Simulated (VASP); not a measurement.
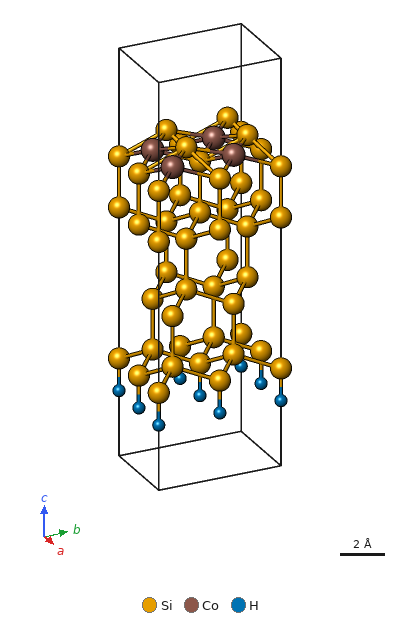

*The structure as given in the input (ball-and-stick view of the 2 × 2 repeat of the cell, with the vacuum cut short, seen slightly off an axis). An atom can appear more than once, as a periodic image.*

# Run report: CoSi$_{8}$H, workfunction calculation (part 1 of 2)

CoSi$_{8}$H (interface cell, 10 atoms in the cell), computed with Kohn-Sham DFT of a periodic cell, PBE, VASP PAW PBE potentials, recommended, no spin polarisation (VASP 6.6.1).

INCAR:
```
PREC     = Accurate       # precision mode
ENCUT    = 240            # plane-wave cutoff, eV
EDIFF    = 1E-6           # SCF threshold, eV
ISMEAR   = 1              # smearing method
SIGMA    = 0.1            # smearing width, eV
LREAL    = F              # projectors in reciprocal space
LASPH    = T              # aspherical terms in the spheres
NELM     = 150            # most SCF steps
ALGO     = Normal         # electronic algorithm
ISIF     = 2              # what is computed and relaxed
LWAVE    = F              # write WAVECAR
LCHARG   = T              # write CHGCAR
LDIPOL   = T            
IDIPOL   = 3            
DIPOL    = 0.5 0.5 0.514
GGA      = PE             # functional
LVHAR    = T            
LVACPOTAV= T            
KPAR     = 4
```

KPOINTS:
```
Automatic mesh
0
Gamma
  10 10 1
```

POSCAR:
```
CoSi8H                                  
1.0
    3.8668983000      0.0000000000      0.0000000000
   -1.9334491000      3.3488322000      0.0000000000
    0.0000000000      0.0000000000     24.3101565600
  Si              Co              H             
     8     1     1
Direct
     0.0000000000000000    0.0000000000000000    0.3089712343929105
     0.6666669999999968    0.3333330000000032    0.3405137948995412
     0.6666669999999968    0.3333330000000032    0.4379637795433793
     0.3333330000000032    0.6666669999999968    0.4705947032367250
     0.3333330000000032    0.6666669999999968    0.5682178158373563
     0.0000000000000000    0.0000000000000000    0.6000052714662512
     0.0000000000000000    1.0000000000000000    0.6983910059644202
     0.3333330000000032    0.6666669999999968    0.7445806550420145
     0.6666669999999968    0.3333330000000032    0.7252117875767665
     0.0000000000000000    1.0000000000000000    0.2467401520406323
```

Launch command:
```bash
cat potpaw_PBE.64/Si/POTCAR potpaw_PBE.64/Co/POTCAR potpaw_PBE.64/H/POTCAR > POTCAR
mpirun -np 4 vasp_std > vasp.out
```

OSZICAR:
```
N       E                     dE             d eps       ncg     rms          rms(c)
DAV:   1     0.126424043813E+03    0.12642E+03   -0.10381E+04   756   0.673E+02
DAV:   2    -0.436583731825E+02   -0.17008E+03   -0.16610E+03   947   0.185E+02
DAV:   3    -0.547824212792E+02   -0.11124E+02   -0.10983E+02   886   0.511E+01
DAV:   4    -0.551897091034E+02   -0.40729E+00   -0.40571E+00  1197   0.100E+01
DAV:   5    -0.551969174108E+02   -0.72083E-02   -0.72060E-02  1125   0.123E+00    0.166E+01
DAV:   6    -0.604937541721E+02   -0.52968E+01   -0.97282E+01  1117   0.796E+01    0.217E+01
DAV:   7    -0.527673704372E+02    0.77264E+01   -0.37792E+01  1136   0.965E+01    0.717E+00
DAV:   8    -0.574525154112E+02   -0.46851E+01   -0.36829E+01  1194   0.344E+01    0.671E+00
DAV:   9    -0.536094571330E+02    0.38431E+01   -0.75370E+01  1288   0.492E+01    0.988E+00
DAV:  10    -0.530187111397E+02    0.59075E+00   -0.12478E+01  1106   0.208E+01    0.260E+00
DAV:  11    -0.530389504857E+02   -0.20239E-01   -0.49160E-01  1000   0.349E+00    0.217E+00
DAV:  12    -0.530175923641E+02    0.21358E-01   -0.35326E-02  1165   0.117E+00    0.171E+00
DAV:  13    -0.529920827805E+02    0.25510E-01   -0.23351E-02  1096   0.127E+00    0.106E+00
DAV:  14    -0.529751340642E+02    0.16949E-01   -0.57155E-02  1048   0.168E+00    0.576E-01
DAV:  15    -0.529768922558E+02   -0.17582E-02   -0.18139E-02   860   0.657E-01    0.407E-01
DAV:  16    -0.529761139515E+02    0.77830E-03   -0.86103E-04  1232   0.274E-01    0.297E-01
DAV:  17    -0.529752658318E+02    0.84812E-03   -0.36213E-03  1072   0.460E-01    0.249E-01
DAV:  18    -0.529751511717E+02    0.11466E-03   -0.14654E-03   965   0.210E-01    0.158E-01
DAV:  19    -0.529751284156E+02    0.22756E-04   -0.29044E-04  1128   0.786E-02    0.111E-01
DAV:  20    -0.529751965420E+02   -0.68126E-04   -0.83591E-05   941   0.495E-02    0.964E-02
DAV:  21    -0.529753930602E+02   -0.19652E-03   -0.18697E-04  1248   0.158E-01    0.632E-02
DAV:  22    -0.529755020554E+02   -0.10900E-03   -0.10908E-04  1056   0.720E-02    0.408E-02
DAV:  23    -0.529756434686E+02   -0.14141E-03   -0.93855E-05  1000   0.504E-02    0.145E-02
DAV:  24    -0.529757124521E+02   -0.68984E-04   -0.28263E-05   988   0.270E-02    0.236E-02
DAV:  25    -0.529757263066E+02   -0.13855E-04   -0.29777E-06   885   0.165E-02    0.246E-02
DAV:  26    -0.529757565735E+02   -0.30267E-04   -0.28029E-06   888   0.216E-02    0.232E-02
DAV:  27    -0.529757811138E+02   -0.24540E-04   -0.81742E-06  1008   0.345E-02    0.153E-02
DAV:  28    -0.529757962853E+02   -0.15171E-04   -0.98781E-06  1056   0.264E-02    0.521E-03
DAV:  29    -0.529757995008E+02   -0.32155E-05   -0.49525E-06   754   0.109E-02    0.334E-03
DAV:  30    -0.529758011770E+02   -0.16762E-05   -0.13898E-07   455   0.249E-03    0.515E-03
DAV:  31    -0.529758019380E+02   -0.76101E-06   -0.14803E-07   536   0.614E-03
   1 F= -.52975802E+02 E0= -.52973505E+02  d E =-.688998E-02
```

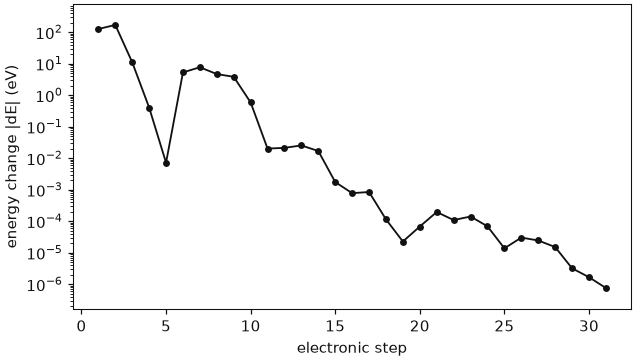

*Convergence of the self-consistent field: energy change |dE| against the electronic step.*

It takes 31 electronic steps. The density is held fixed in the first few steps, and dE rises again when its update begins.

Parts of OUTCAR:
```
PREC = Accurate
   ENCUT = 240
   EDIFF = 1E-6
   ISMEAR = 1
   LREAL = F
   LASPH = T
   NELM = 150
   ISIF = 2
   GGA = PE

 ion  position               nearest neighbor table
   1  0.000  0.000  0.309-  10 1.51   2 2.36   2 2.36   2 2.36
   2  0.667  0.333  0.341-   1 2.36   1 2.36   1 2.36   3 2.37
   3  0.667  0.333  0.438-   2 2.37   4 2.37   4 2.37   4 2.37
   4  0.333  0.667  0.471-   3 2.37   3 2.37   3 2.37   5 2.37
   5  0.333  0.667  0.568-   6 2.36   6 2.36   6 2.36   4 2.37
   6  0.000  0.000  0.600-   5 2.36   5 2.36   5 2.36   7 2.39
   7  0.000  0.000  0.698-   9 2.33   9 2.33   9 2.33   6 2.39   8 2.50   8 2.50   8 2.50
   8  0.333  0.667  0.745-   9 2.28   9 2.28   9 2.28   7 2.50   7 2.50   7 2.50
   9  0.667  0.333  0.725-   8 2.28   8 2.28   8 2.28   7 2.33   7 2.33   7 2.33
  10  0.000  0.000  0.247-   1 1.51

  LATTYP: Found a hexagonal cell.
 ALAT       =     3.8668983000
 C/A-ratio  =     6.2867328474

  Lattice vectors:

 A1 = (   3.8668983000,   0.0000000000,   0.0000000000)
 A2 = (  -1.9334491000,   3.3488322000,   0.0000000000)
 A3 = (   0.0000000000,   0.0000000000,  24.3101565600)

Analysis of symmetry for initial positions (statically):
=====================================================================
 Subroutine PRICEL returns:
 Original cell was already a primitive cell.

 Routine SETGRP: Setting up the symmetry group for a
 hexagonal supercell.

 Subroutine GETGRP returns: Found  6 space group operations
 (whereof  6 operations were pure point group operations)
 out of a pool of 24 trial point group operations.

The static configuration has the point symmetry C_3v.

Analysis of symmetry for dynamics (positions and initial velocities):
=====================================================================
 Subroutine PRICEL returns:
 Original cell was already a primitive cell.

 Routine SETGRP: Setting up the symmetry group for a
 hexagonal supercell.

 Subroutine GETGRP returns: Found  6 space group operations
 (whereof  6 operations were pure point group operations)
 out of a pool of 24 trial point group operations.

The dynamic configuration has the point symmetry C_3v.

 Subroutine INISYM returns: Found  6 space group operations
 (whereof  6 operations are pure point group operations),
 and found     1 'primitive' translations

----------------------------------------------------------------------------------------

                                     Primitive cell

  volume of cell :     314.8066

  direct lattice vectors                    reciprocal lattice vectors
     3.866898300  0.000000000  0.000000000     0.258605198  0.149305775  0.000000000
    -1.933449100  3.348832200  0.000000000     0.000000000  0.298611558  0.000000000
     0.000000000  0.000000000 24.310156560     0.000000000  0.000000000  0.041135070

  length of vectors
     3.866898300  3.866898308 24.310156560     0.298611558  0.298611558  0.041135070

  position of ions in fractional coordinates (direct lattice)
     0.000000000  0.000000000  0.308971234
     0.666667000  0.333333000  0.340513795
     0.666667000  0.333333000  0.437963780
     0.333333000  0.666667000  0.470594703
     0.333333000  0.666667000  0.568217816
     0.000000000  0.000000000  0.600005271
     0.000000000  0.000000000  0.698391006
     0.333333000  0.666667000  0.744580655
     0.666667000  0.333333000  0.725211788
     0.000000000  0.000000000  0.246740152

  ion indices of the primitive-cell ions
   primitive index   ion index
                 1           1
                 2           2
                 3           3
                 4           4
                 5           5
                 6           6
                 7           7
                 8           8
                 9           9
                10          10

----------------------------------------------------------------------------------------

 KPOINTS: Automatic mesh

Automatic generation of k-mesh.
 Grid dimensions read from file:
 generate k-points for:   10   10    1

 Generating k-lattice:

  Cartesian coordinates                     Fractional coordinates (reciprocal lattice)
     0.025860520  0.014930578  0.000000000     0.100000000  0.000000000  0.000000000
     0.000000000  0.029861156  0.000000000     0.000000000  0.100000000  0.000000000
     0.000000000  0.000000000  0.041135070     0.000000000  0.000000000  1.000000000

  Length of vectors
     0.029861156  0.029861156  0.041135070

  Shift w.r.t. Gamma in fractional coordinates (k-lattice)
     0.000000000  0.000000000  0.000000000

 Subroutine IBZKPT returns following result:
 ===========================================

 Found     14 irreducible k-points:

 Following reciprocal coordinates:
            Coordinates               Weight
  0.000000  0.000000  0.000000      1.000000
  0.100000 -0.000000  0.000000      6.000000
  0.200000 -0.000000  0.000000      6.000000
  0.300000  0.000000  0.000000      6.000000
  0.400000 -0.000000  0.000000      6.000000
  0.500000  0.000000  0.000000      3.000000
  0.100000  0.100000  0.000000      6.000000
  0.200000  0.100000  0.000000     12.000000
  0.300000  0.100000  0.000000     12.000000
  0.400000  0.100000  0.000000     12.000000
  0.200000  0.200000  0.000000      6.000000
  0.300000  0.200000  0.000000     12.000000
  0.400000  0.200000  0.000000      6.000000
  0.300000  0.300000  0.000000      6.000000
```

Run time: the VASP run behind this took 19 s of wall time on 4 MPI ranks of Intel Xeon 6975P-C (Granite Rapids). The host was shared with other jobs.
